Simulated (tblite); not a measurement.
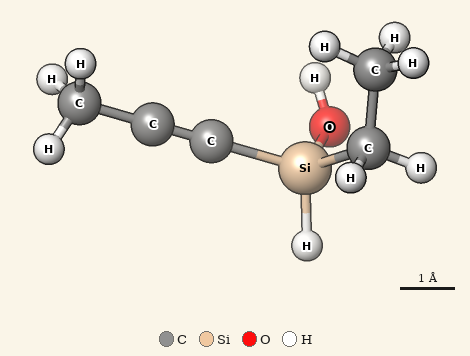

Figure 1. The structure as given in the input (ball-and-stick view, seen at a tilt).

# Geometry relaxation of C₅H₁₀OSi (part 1 of 4)

The run: geometry relaxation of C₅H₁₀OSi. Method and program: GFN2-xTB geometry optimisation, gas phase (tblite 0.8.0).

It belongs to a series of runs on one base structure; here: constitutional isomer.

**Log**
```
step      E/eV     max force
  0    -586.99681    2.476
  1    -586.93759    5.123
  2    -587.06975    0.464
  3    -587.07852    0.281
  4    -587.08878    0.462
  5    -587.09523    0.325
  6    -587.09922    0.170
  7    -587.10271    0.155
  8    -587.10575    0.238
  9    -587.10804    0.181
 10    -587.10973    0.092
 11    -587.11122    0.134
 12    -587.11260    0.131
 13    -587.11365    0.101
 14    -587.11431    0.070
 15    -587.11478    0.057
 16    -587.11523    0.062
 17    -587.11569    0.068
 18    -587.11617    0.061
 19    -587.11663    0.056
 20    -587.11708    0.066
 21    -587.11750    0.048
 22    -587.11787    0.058
 23    -587.11821    0.058
 24    -587.11854    0.059
 25    -587.11893    0.054
 26    -587.11941    0.062
 27    -587.11994    0.063
 28    -587.12039    0.058
 29    -587.12069    0.051
 30    -587.12089    0.041
 31    -587.12108    0.040
 32    -587.12130    0.045
 33    -587.12157    0.049
 34    -587.12181    0.044
 35    -587.12213    0.059
 36    -587.12257    0.068
 37    -587.12323    0.086
 38    -587.12398    0.086
 39    -587.12457    0.057
 40    -587.12486    0.044
 41    -587.12492    0.113
 42    -587.12515    0.033
 43    -587.12528    0.034
 44    -587.12543    0.047
 45    -587.12551    0.035
 46    -587.12557    0.023
 47    -587.12563    0.028
 48    -587.12571    0.036
 49    -587.12578    0.031
 50    -587.12583    0.021
 51    -587.12587    0.013
 52    -587.12592    0.021
 53    -587.12598    0.028
 54    -587.12605    0.036
 55    -587.12613    0.032
 56    -587.12623    0.023
 57    -587.12637    0.041
 58    -587.12659    0.053
 59    -587.12680    0.049
 60    -587.12692    0.027
 61    -587.12698    0.022
 62    -587.12705    0.035
 63    -587.12712    0.033
 64    -587.12719    0.020
 65    -587.12723    0.018
 66    -587.12728    0.021
 67    -587.12735    0.035
 68    -587.12745    0.040
 69    -587.12752    0.028
 70    -587.12755    0.012
 71    -587.12756    0.009
```

**Trajectory as extended XYZ (Å, eV, eV/Å), 47 of the 72 frames kept, from step=0 to step=71**
```
17
Properties=species:S:1:pos:R:3:forces:R:3 step=0 energy=-586.99681
C     3.4961    0.4900    0.0668   -0.5720   0.0360   0.0440
C     2.1311   -0.0527   -0.0526    2.3160   0.8430   0.2370
C     1.0370   -0.5149   -0.1333   -2.0810  -0.7880  -0.1250
Si   -0.7080   -1.2142   -0.2814    0.7270  -0.9690   0.5340
O    -1.0084   -2.2530    1.0089    0.4600   0.9140  -0.5600
C    -1.9845    0.1626   -0.3539   -0.1230   0.4500  -0.0590
C    -2.0548    1.0611    0.8752   -0.1000   0.1500   0.3820
H     4.1018   -0.0997    0.7579   -0.1830  -0.0680  -0.0610
H     3.9896    0.4987   -0.9059   -0.1130  -0.0300   0.0210
H     3.4555    1.5186    0.4488   -0.0610  -0.2170  -0.1180
H    -0.8122   -2.0151   -1.5220    0.0460   0.0210   0.3820
H    -0.6771   -1.9558    1.8633   -0.2010  -0.2290  -0.3360
H    -2.9696   -0.2857   -0.5097    0.0360   0.1100  -0.0730
H    -1.7588    0.7832   -1.2309   -0.1980  -0.0790   0.1500
H    -2.3115    0.4918    1.7787    0.0470   0.0520  -0.2780
H    -1.1073    1.5711    1.0743   -0.1050  -0.1320  -0.1630
H    -2.8260    1.8259    0.7444    0.1050  -0.0640   0.0240
17
Properties=species:S:1:pos:R:3:forces:R:3 step=2 energy=-587.06975
C     3.4895    0.4921    0.0678   -0.0820  -0.0510  -0.0250
C     2.1433   -0.0503   -0.0503   -0.3920  -0.2420   0.0240
C     1.0269   -0.5174   -0.1333    0.4110   0.2070   0.0630
Si   -0.6958   -1.2333   -0.2717    0.2440   0.0350  -0.0460
O    -0.9989   -2.2347    0.9974    0.2030   0.2440  -0.1980
C    -1.9861    0.1704   -0.3540    0.1440  -0.0880   0.1550
C    -2.0568    1.0642    0.8822   -0.0190   0.0610  -0.0190
H     4.0978   -0.1010    0.7565   -0.1710  -0.0360  -0.0590
H     3.9871    0.4981   -0.9052   -0.1210  -0.0170   0.0470
H     3.4543    1.5146    0.4465   -0.0680  -0.0080  -0.0340
H    -0.8112   -2.0150   -1.5135    0.0440  -0.0820   0.2810
H    -0.6814   -1.9606    1.8567   -0.0940  -0.1220  -0.0570
H    -2.9688   -0.2831   -0.5113    0.0380   0.1070  -0.0530
H    -1.7630    0.7821   -1.2281   -0.1210   0.0560   0.0060
H    -2.3107    0.4925    1.7733   -0.0160  -0.0650  -0.0430
H    -1.1093    1.5684    1.0708    0.0000  -0.0520  -0.0930
H    -2.8240    1.8249    0.7451   -0.0010   0.0520   0.0500
17
Properties=species:S:1:pos:R:3:forces:R:3 step=3 energy=-587.07852
C     3.4873    0.4913    0.0674   -0.0940  -0.0310  -0.0090
C     2.1412   -0.0525   -0.0495    0.1750   0.0100   0.0580
C     1.0297   -0.5156   -0.1326   -0.1320  -0.0250   0.0160
Si   -0.6910   -1.2337   -0.2719    0.2080   0.1660  -0.0910
O    -0.9952   -2.2299    0.9937    0.1550   0.1170  -0.1420
C    -1.9840    0.1695   -0.3517    0.1100  -0.0470   0.0560
C    -2.0572    1.0653    0.8823   -0.0070   0.0070  -0.0060
H     4.0949   -0.1016    0.7555   -0.1520  -0.0480  -0.0390
H     3.9851    0.4978   -0.9044   -0.1140  -0.0210   0.0190
H     3.4531    1.5143    0.4458   -0.0760  -0.0190  -0.0340
H    -0.8105   -2.0163   -1.5087    0.0460  -0.1080   0.2300
H    -0.6831   -1.9628    1.8554   -0.0700  -0.0960   0.0000
H    -2.9681   -0.2813   -0.5122    0.0610   0.0860  -0.0330
H    -1.7652    0.7829   -1.2279   -0.1040   0.0290   0.0440
H    -2.3109    0.4915    1.7724   -0.0140  -0.0500  -0.0340
H    -1.1094    1.5675    1.0692    0.0210  -0.0290  -0.0740
H    -2.8239    1.8257    0.7459   -0.0130   0.0600   0.0400
17
Properties=species:S:1:pos:R:3:forces:R:3 step=5 energy=-587.09523
C     3.4799    0.4895    0.0670    0.0220   0.0280   0.0200
C     2.1430   -0.0575   -0.0453    0.2950   0.1340   0.0290
C     1.0319   -0.5115   -0.1301   -0.2110  -0.0520  -0.0190
Si   -0.6729   -1.2239   -0.2773   -0.0880   0.1950  -0.0400
O    -0.9795   -2.2162    0.9794    0.0660  -0.1130  -0.0070
C    -1.9756    0.1676   -0.3467   -0.0630   0.1120  -0.1090
C    -2.0581    1.0670    0.8827    0.0230  -0.0360   0.0020
H     4.0812   -0.1063    0.7522   -0.0350  -0.0700   0.0400
H     3.9748    0.4959   -0.9031   -0.0570  -0.0240  -0.0670
H     3.4461    1.5124    0.4426   -0.0730   0.0100  -0.0020
H    -0.8062   -2.0264   -1.4873    0.0440  -0.1690   0.0450
H    -0.6903   -1.9723    1.8537   -0.0330  -0.0380   0.0510
H    -2.9625   -0.2737   -0.5153    0.0680  -0.0270   0.0170
H    -1.7748    0.7858   -1.2240   -0.0110   0.0450   0.0250
H    -2.3120    0.4872    1.7686   -0.0020  -0.0130   0.0010
H    -1.1080    1.5644    1.0622    0.0400   0.0140  -0.0020
H    -2.8242    1.8302    0.7495    0.0150   0.0040   0.0160
17
Properties=species:S:1:pos:R:3:forces:R:3 step=6 energy=-587.09922
C     3.4785    0.4896    0.0672    0.0750   0.0270   0.0160
C     2.1455   -0.0581   -0.0437    0.0550   0.0620   0.0000
C     1.0322   -0.5095   -0.1294   -0.0180   0.0390  -0.0130
Si   -0.6694   -1.2166   -0.2800   -0.1450   0.0650   0.0170
O    -0.9729   -2.2143    0.9747    0.0610  -0.1010   0.0040
C    -1.9742    0.1693   -0.3472   -0.0820   0.1250  -0.0810
C    -2.0579    1.0668    0.8827    0.0230  -0.0050   0.0080
H     4.0761   -0.1094    0.7520    0.0080  -0.0540   0.0510
H     3.9702    0.4947   -0.9041   -0.0310  -0.0190  -0.0680
H     3.4423    1.5121    0.4416   -0.0530   0.0260   0.0120
H    -0.8038   -2.0334   -1.4794    0.0420  -0.1530   0.0200
H    -0.6934   -1.9763    1.8541   -0.0360  -0.0290   0.0190
H    -2.9592   -0.2719   -0.5159    0.0180  -0.0650   0.0150
H    -1.7781    0.7879   -1.2224    0.0170   0.0920  -0.0350
H    -2.3124    0.4854    1.7674    0.0090  -0.0030   0.0020
H    -1.1066    1.5637    1.0599    0.0260   0.0120   0.0170
H    -2.8239    1.8318    0.7511    0.0330  -0.0190   0.0150
17
Properties=species:S:1:pos:R:3:forces:R:3 step=8 energy=-587.10575
C     3.4805    0.4907    0.0683    0.0410  -0.0100  -0.0010
C     2.1495   -0.0562   -0.0414   -0.2340  -0.0330  -0.0320
C     1.0329   -0.5032   -0.1291    0.1190   0.1180  -0.0140
Si   -0.6712   -1.2039   -0.2828   -0.0430  -0.1440   0.0450
O    -0.9589   -2.2163    0.9672    0.0380  -0.0400  -0.0010
C    -1.9761    0.1782   -0.3515   -0.0220   0.0330  -0.0120
C    -2.0563    1.0672    0.8832    0.0120   0.0420   0.0080
H     4.0690   -0.1166    0.7545    0.0590   0.0180   0.0200
H     3.9616    0.4920   -0.9091    0.0200   0.0000  -0.0080
H     3.4338    1.5134    0.4409    0.0200   0.0150   0.0190
H    -0.7977   -2.0527   -1.4650    0.0290  -0.0660   0.0450
H    -0.7006   -1.9842    1.8554   -0.0410  -0.0130  -0.0270
H    -2.9544   -0.2729   -0.5164   -0.0690  -0.0520  -0.0090
H    -1.7822    0.7978   -1.2233    0.0140   0.1300  -0.0910
H    -2.3122    0.4825    1.7656    0.0300   0.0050  -0.0070
H    -1.1033    1.5631    1.0575    0.0030   0.0000   0.0390
H    -2.8215    1.8332    0.7547    0.0250  -0.0030   0.0260
17
Properties=species:S:1:pos:R:3:forces:R:3 step=9 energy=-587.10804
C     3.4822    0.4910    0.0688   -0.0210  -0.0240  -0.0070
C     2.1493   -0.0544   -0.0412   -0.1780  -0.0190  -0.0250
C     1.0324   -0.4994   -0.1297    0.0360   0.0880  -0.0220
Si   -0.6736   -1.2019   -0.2828    0.0270  -0.1360   0.0200
O    -0.9530   -2.2191    0.9649    0.0170  -0.0320  -0.0040
C    -1.9778    0.1829   -0.3541    0.0160  -0.0240  -0.0110
C    -2.0552    1.0681    0.8836    0.0070   0.0290  -0.0070
H     4.0681   -0.1190    0.7561    0.0550   0.0500  -0.0090
H     3.9590    0.4909   -0.9115    0.0320   0.0060   0.0290
H     3.4310    1.5142    0.4412    0.0510  -0.0100   0.0110
H    -0.7946   -2.0618   -1.4590    0.0210  -0.0350   0.0550
H    -0.7042   -1.9872    1.8555   -0.0370  -0.0040  -0.0180
H    -2.9542   -0.2750   -0.5166   -0.0610  -0.0060  -0.0190
H    -1.7832    0.8047   -1.2258   -0.0100   0.0910  -0.0530
H    -2.3114    0.4816    1.7649    0.0340   0.0040  -0.0100
H    -1.1018    1.5630    1.0579    0.0020  -0.0020   0.0390
H    -2.8200    1.8336    0.7567    0.0070   0.0240   0.0310
17
Properties=species:S:1:pos:R:3:forces:R:3 step=11 energy=-587.11122
C     3.4823    0.4902    0.0691   -0.0720  -0.0120  -0.0050
C     2.1451   -0.0507   -0.0417    0.0490   0.0410   0.0020
C     1.0284   -0.4917   -0.1322   -0.1300   0.0090  -0.0300
Si   -0.6753   -1.2049   -0.2824    0.0410  -0.0020  -0.0230
O    -0.9450   -2.2257    0.9621   -0.0120  -0.0440   0.0050
C    -1.9792    0.1876   -0.3593    0.0370  -0.0520  -0.0170
C    -2.0534    1.0699    0.8834    0.0050  -0.0200  -0.0310
H     4.0699   -0.1191    0.7575    0.0150   0.0600  -0.0410
H     3.9575    0.4898   -0.9127    0.0260   0.0060   0.0570
H     3.4306    1.5143    0.4420    0.0640  -0.0350  -0.0030
H    -0.7895   -2.0762   -1.4487    0.0070  -0.0340   0.0230
H    -0.7109   -1.9912    1.8553   -0.0310   0.0060   0.0130
H    -2.9563   -0.2770   -0.5179    0.0120   0.0740  -0.0260
H    -1.7854    0.8174   -1.2306   -0.0400  -0.0280   0.0470
H    -2.3084    0.4808    1.7634    0.0280  -0.0020  -0.0140
H    -1.0996    1.5630    1.0606    0.0030  -0.0030   0.0190
H    -2.8177    1.8357    0.7609   -0.0020   0.0360   0.0250
17
Properties=species:S:1:pos:R:3:forces:R:3 step=12 energy=-587.11260
C     3.4805    0.4894    0.0691   -0.0490   0.0060  -0.0010
C     2.1422   -0.0487   -0.0422    0.1000   0.0470   0.0100
C     1.0248   -0.4870   -0.1341   -0.1290  -0.0030  -0.0250
Si   -0.6749   -1.2072   -0.2826    0.0000   0.0450  -0.0240
O    -0.9415   -2.2297    0.9608   -0.0150  -0.0370   0.0110
C    -1.9788    0.1883   -0.3619    0.0210  -0.0280  -0.0020
C    -2.0525    1.0704    0.8825    0.0080  -0.0310  -0.0230
H     4.0712   -0.1173    0.7570   -0.0080   0.0380  -0.0360
H     3.9575    0.4895   -0.9116    0.0160   0.0030   0.0410
H     3.4322    1.5133    0.4423    0.0500  -0.0220  -0.0040
H    -0.7869   -2.0837   -1.4431    0.0020  -0.0430  -0.0050
H    -0.7149   -1.9930    1.8554   -0.0310   0.0070   0.0160
H    -2.9571   -0.2760   -0.5193    0.0370   0.0850  -0.0260
H    -1.7875    0.8228   -1.2318   -0.0320  -0.0740   0.0680
H    -2.3061    0.4803    1.7622    0.0190  -0.0060  -0.0150
H    -1.0985    1.5629    1.0623    0.0020  -0.0060   0.0010
H    -2.8167    1.8377    0.7636    0.0100   0.0170   0.0130
17
Properties=species:S:1:pos:R:3:forces:R:3 step=14 energy=-587.11431
C     3.4769    0.4891    0.0690    0.0210   0.0260   0.0010
C     2.1388   -0.0460   -0.0425    0.0100   0.0080   0.0040
C     1.0187   -0.4790   -0.1372    0.0010   0.0300  -0.0080
Si   -0.6748   -1.2087   -0.2837   -0.0470   0.0140  -0.0020
O    -0.9370   -2.2353    0.9591   -0.0070   0.0040   0.0020
C    -1.9773    0.1881   -0.3641   -0.0120   0.0110   0.0350
C    -2.0508    1.0702    0.8806    0.0120  -0.0090   0.0170
H     4.0720   -0.1138    0.7548   -0.0200  -0.0150   0.0000
H     3.9581    0.4892   -0.9085    0.0050   0.0000  -0.0100
H     3.4365    1.5117    0.4426    0.0150   0.0280   0.0060
H    -0.7835   -2.0957   -1.4358   -0.0040  -0.0330  -0.0220
H    -0.7221   -1.9952    1.8559   -0.0360   0.0060   0.0050
H    -2.9568   -0.2706   -0.5225    0.0070   0.0440  -0.0170
H    -1.7915    0.8262   -1.2306    0.0160  -0.0650   0.0190
H    -2.3024    0.4791    1.7599    0.0030  -0.0180  -0.0020
H    -1.0972    1.5621    1.0642    0.0080  -0.0090  -0.0190
H    -2.8144    1.8406    0.7676    0.0280  -0.0220  -0.0080
17
Properties=species:S:1:pos:R:3:forces:R:3 step=15 energy=-587.11478
C     3.4763    0.4896    0.0690    0.0310   0.0230   0.0010
C     2.1382   -0.0451   -0.0424   -0.0390  -0.0040  -0.0020
C     1.0170   -0.4762   -0.1383    0.0410   0.0390  -0.0030
Si   -0.6758   -1.2086   -0.2841   -0.0290  -0.0180   0.0030
O    -0.9363   -2.2366    0.9587   -0.0040   0.0170  -0.0060
C    -1.9770    0.1881   -0.3636   -0.0150   0.0090   0.0340
C    -2.0501    1.0698    0.8805    0.0130   0.0020   0.0280
H     4.0716   -0.1132    0.7541   -0.0170  -0.0270   0.0130
H     3.9585    0.4891   -0.9078    0.0020   0.0010  -0.0230
H     3.4381    1.5119    0.4429    0.0060   0.0380   0.0080
H    -0.7828   -2.0994   -1.4345   -0.0050  -0.0170  -0.0110
H    -0.7248   -1.9955    1.8561   -0.0360   0.0060   0.0010
H    -2.9564   -0.2677   -0.5239   -0.0230   0.0180  -0.0090
H    -1.7922    0.8250   -1.2296    0.0370  -0.0350  -0.0130
H    -2.3014    0.4784    1.7592   -0.0010  -0.0200   0.0090
H    -1.0966    1.5617    1.0642    0.0160  -0.0080  -0.0180
H    -2.8132    1.8408    0.7684    0.0230  -0.0240  -0.0110
17
Properties=species:S:1:pos:R:3:forces:R:3 step=17 energy=-587.11569
C     3.4765    0.4918    0.0690    0.0070   0.0030  -0.0010
C     2.1370   -0.0425   -0.0424   -0.0470   0.0110  -0.0080
C     1.0141   -0.4697   -0.1406    0.0350   0.0200  -0.0010
Si   -0.6786   -1.2095   -0.2850    0.0370  -0.0360  -0.0020
O    -0.9354   -2.2382    0.9579   -0.0030   0.0190  -0.0060
C    -1.9774    0.1881   -0.3614   -0.0070  -0.0190  -0.0100
C    -2.0480    1.0689    0.8819    0.0110   0.0000   0.0180
H     4.0701   -0.1135    0.7535   -0.0160  -0.0220   0.0150
H     3.9593    0.4892   -0.9078   -0.0060   0.0070  -0.0160
H     3.4417    1.5145    0.4437   -0.0010   0.0200  -0.0010
H    -0.7819   -2.1070   -1.4329   -0.0070   0.0160   0.0150
H    -0.7321   -1.9955    1.8568   -0.0350   0.0090  -0.0020
H    -2.9576   -0.2616   -0.5267   -0.0560  -0.0150   0.0120
H    -1.7909    0.8209   -1.2285    0.0570   0.0140  -0.0350
H    -2.2996    0.4758    1.7589    0.0000  -0.0120   0.0280
H    -1.0944    1.5604    1.0632    0.0300  -0.0090  -0.0040
H    -2.8097    1.8400    0.7693    0.0020  -0.0050  -0.0020
17
Properties=species:S:1:pos:R:3:forces:R:3 step=19 energy=-587.11663
C     3.4769    0.4946    0.0690   -0.0280  -0.0100  -0.0010
C     2.1346   -0.0374   -0.0428    0.0270   0.0470  -0.0080
C     1.0110   -0.4616   -0.1437   -0.0240  -0.0240  -0.0030
Si   -0.6795   -1.2121   -0.2861    0.0480   0.0110  -0.0030
O    -0.9344   -2.2396    0.9569   -0.0030  -0.0030   0.0010
C    -1.9786    0.1872   -0.3605    0.0060  -0.0290  -0.0470
C    -2.0446    1.0675    0.8844    0.0060  -0.0240  -0.0240
H     4.0671   -0.1153    0.7539   -0.0250   0.0040  -0.0040
H     3.9596    0.4898   -0.9088   -0.0170   0.0100   0.0140
H     3.4456    1.5183    0.4444   -0.0010  -0.0230  -0.0140
H    -0.7812   -2.1152   -1.4299   -0.0050   0.0260   0.0140
H    -0.7433   -1.9949    1.8576   -0.0310   0.0160   0.0080
H    -2.9625   -0.2557   -0.5288   -0.0170  -0.0140   0.0260
H    -1.7854    0.8175   -1.2294    0.0390   0.0170   0.0020
H    -2.2971    0.4722    1.7604    0.0130   0.0140   0.0150
H    -1.0896    1.5582    1.0621    0.0160  -0.0230   0.0090
H    -2.8055    1.8388    0.7704   -0.0030   0.0040   0.0140
17
Properties=species:S:1:pos:R:3:forces:R:3 step=20 energy=-587.11708
C     3.4766    0.4957    0.0690   -0.0300  -0.0070  -0.0010
C     2.1332   -0.0340   -0.0433    0.0420   0.0500  -0.0070
C     1.0097   -0.4578   -0.1452   -0.0350  -0.0350  -0.0020
Si   -0.6786   -1.2133   -0.2867    0.0220   0.0320   0.0020
O    -0.9338   -2.2402    0.9562    0.0000  -0.0100   0.0090
C    -1.9790    0.1860   -0.3613    0.0100  -0.0180  -0.0380
C    -2.0428    1.0663    0.8851    0.0050  -0.0290  -0.0370
H     4.0648   -0.1162    0.7541   -0.0260   0.0120  -0.0100
H     3.9592    0.4903   -0.9090   -0.0180   0.0080   0.0200
H     3.4474    1.5197    0.4443   -0.0010  -0.0300  -0.0140
H    -0.7810   -2.1186   -1.4279   -0.0020   0.0220   0.0040
H    -0.7498   -1.9944    1.8581   -0.0300   0.0180   0.0070
H    -2.9655   -0.2533   -0.5292    0.0170  -0.0090   0.0210
H    -1.7815    0.8165   -1.2300    0.0190   0.0070   0.0220
H    -2.2956    0.4707    1.7615    0.0200   0.0240  -0.0020
H    -1.0868    1.5564    1.0617    0.0010  -0.0320   0.0080
H    -2.8035    1.8383    0.7713    0.0060  -0.0020   0.0180
17
Properties=species:S:1:pos:R:3:forces:R:3 step=22 energy=-587.11787
C     3.4747    0.4973    0.0689   -0.0070   0.0070  -0.0040
C     2.1307   -0.0266   -0.0448   -0.0050   0.0150  -0.0100
C     1.0081   -0.4528   -0.1474   -0.0040  -0.0260   0.0040
Si   -0.6764   -1.2141   -0.2873   -0.0360   0.0180   0.0150
O    -0.9327   -2.2411    0.9555    0.0090  -0.0080   0.0100
C    -1.9790    0.1831   -0.3637    0.0140   0.0150   0.0120
C    -2.0395    1.0628    0.8843    0.0040  -0.0090  -0.0180
H     4.0594   -0.1173    0.7539   -0.0170   0.0060  -0.0050
H     3.9575    0.4916   -0.9084   -0.0050   0.0000   0.0030
H     3.4502    1.5208    0.4437   -0.0030  -0.0040   0.0030
H    -0.7808   -2.1227   -1.4244    0.0040   0.0130  -0.0140
H    -0.7625   -1.9922    1.8593   -0.0290   0.0190   0.0040
H    -2.9693   -0.2498   -0.5288    0.0570  -0.0110  -0.0040
H    -1.7740    0.8151   -1.2300   -0.0160  -0.0030   0.0230
H    -2.2919    0.4696    1.7631    0.0210   0.0150  -0.0260
H    -1.0822    1.5513    1.0612   -0.0090  -0.0350  -0.0030
H    -2.7994    1.8369    0.7737    0.0220  -0.0150   0.0090
```

Timing: the GFN2-xTB geometry optimisation behind this (17 atoms in its input) took 0.37 s on one thread of Arm Neoverse V2, with a peak memory of 0.18 GiB. The host was shared with other jobs, which can slow a run.
